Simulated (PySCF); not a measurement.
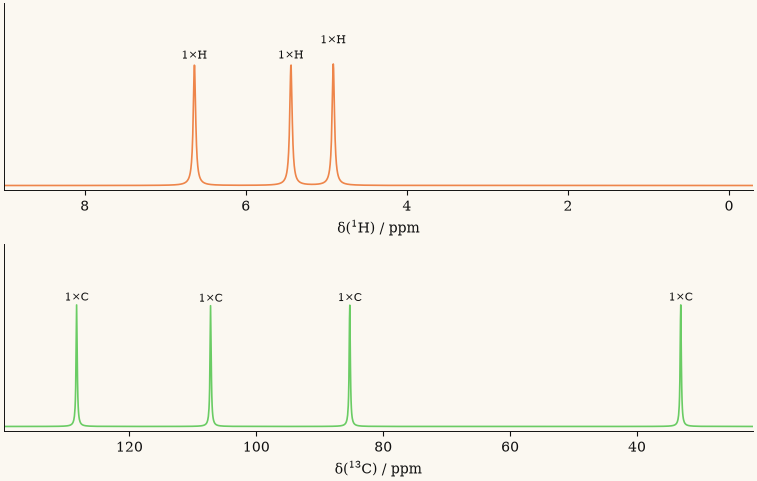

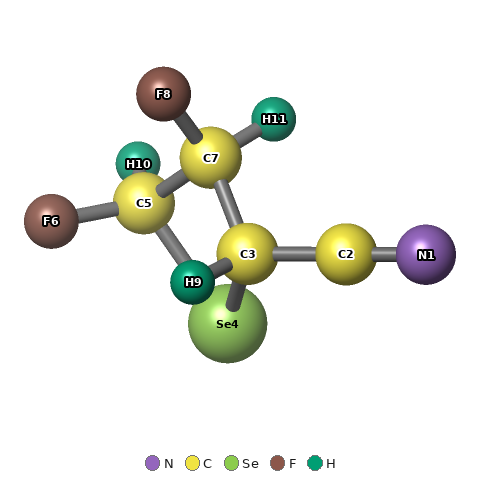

Spectrum and numbered structure of C₄H₃F₂NSe, SMILES N#C[C@@H]1[Se][C@@H](F)[C@H]1F. GIAO shifts, PBE0/pcSseg-1 (IEF-PCM methanol) in PySCF 2.14.0, at a PBE0-D3(BJ)/def2-SVP geometry (no frequency check), against TMS for ¹H and TMS for ¹³C computed at the same level. fully decoupled, line heights follow the number of nuclei, widths are arbitrary (no quadrupolar broadening); values of one conformer, averaged over methyl-type rotors and exact or near symmetry.

Which atoms give which ¹H line?

```csv
δ (ppm),nuclei,atoms
6.64,1,H10
5.44,1,H11
4.91,1,H9
```

Assign the ¹³C signals to the numbered atoms.

| δ (ppm) | nuclei | atoms |
| --- | --- | --- |
| 128.3 | 1 | C2 |
| 107.2 | 1 | C5 |
| 85.3 | 1 | C7 |
| 33.1 | 1 | C3 |

Caveats: relativity, spin-orbit coupling included, is left out, which matters for Se nuclei and their neighbours.

The PBE0/pcSseg-1 NMR shielding run behind this (11 atoms in its input) took 23 s of wall time on one thread of Arm Neoverse V1, with a peak memory of 0.88 GiB. The host was shared with other jobs, which can slow a run.
